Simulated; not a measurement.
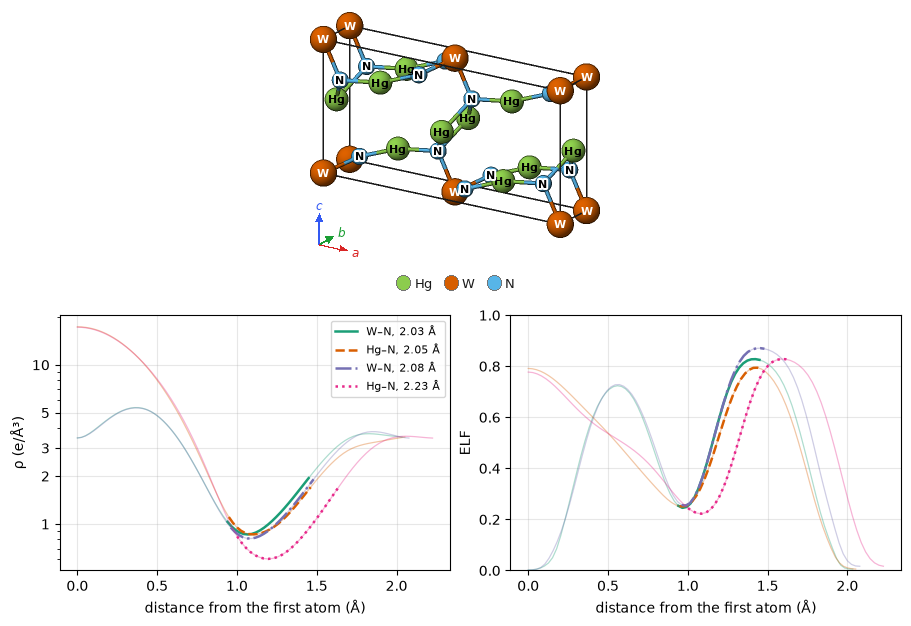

*Hg3WN4. Valence charge density (pseudo) and electron localisation function along straight lines between neighbouring atoms. Thin, pale parts lie inside the atomic spheres. The structure is drawn too.*

Space group C2/m; a cell that goes back to a database of computed crystals (as listed there, or changed since), not necessarily the ambient phase; started from the Ca3MnO4-12 prototype, which need not be the ambient phase.

Method: DFT, r2SCAN+rVV10, plane waves, PAW.

Core electrons are frozen (PAW), and the valence fields are smoothed inside the atomic spheres.

Question: What can be read from the curves?

Answer: W–N (2.03 Å): the density is about 0.88 e/Å³ at the midpoint; the ELF peaks at about 0.85 in the valence shell of N, 0.6 Å from its nucleus, and is about 0.25 at the midpoint.
Hg–N (2.05 Å): the density is about 0.91 e/Å³ at the midpoint; the ELF peaks at about 0.80 in the valence shell of N, 0.6 Å from its nucleus, and is about 0.25 at the midpoint.
W–N (2.08 Å): the density is about 0.82 e/Å³ at the midpoint; the ELF peaks at about 0.85 in the valence shell of N, 0.6 Å from its nucleus, and is about 0.30 at the midpoint.
Hg–N (2.23 Å): the density is about 0.64 e/Å³ at the midpoint; the ELF peaks at about 0.85 in the valence shell of N, 0.6 Å from its nucleus, and drops to about 0.20 between the two atoms.

Run time: the r2SCAN+rVV10 single point behind this (8 atoms in its input) needed 36 s on 4 threads of Arm Neoverse V1, with a peak memory of 1.2 GiB. The command was `dft run input.yaml --threads 4 --pin off --max-ram 4608MiB --backend cpu --events-out ev --progress --plain --runs-dir out`. The host was shared with other jobs. The program was a development build.
